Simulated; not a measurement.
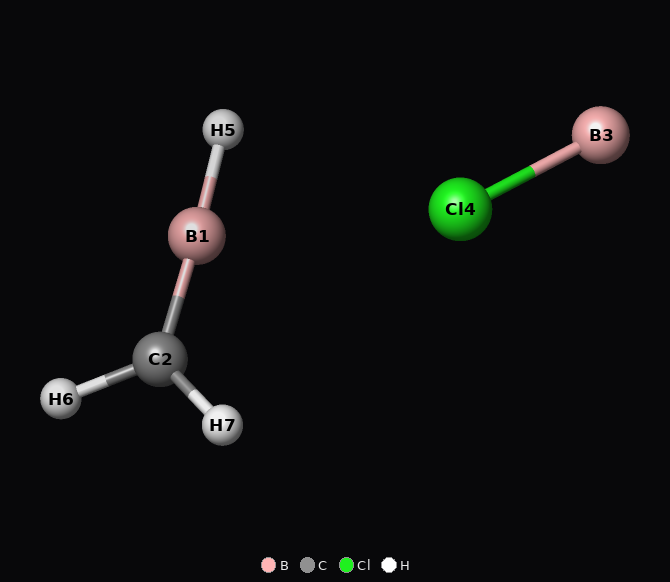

Numbered structure. The computed structure is the end point of a PBE-D4/def2-SVP optimisation. No frequency run is at hand to confirm it as a minimum.

What are the angles C2–B1–H5, B1–C2–H6, B1–C2–H7, H6–C2–H7?

```json
{"angle": "C2–B1–H5", "degrees": "177.1"}
{"angle": "B1–C2–H6", "degrees": "119.7"}
{"angle": "B1–C2–H7", "degrees": "125.5"}
{"angle": "H6–C2–H7", "degrees": "114.8"}
```

Run time: the run behind this (7 atoms in its input) took 29 s of wall time on 2 threads of Intel Xeon Platinum 8488C. The host was shared, and the program was a development build.
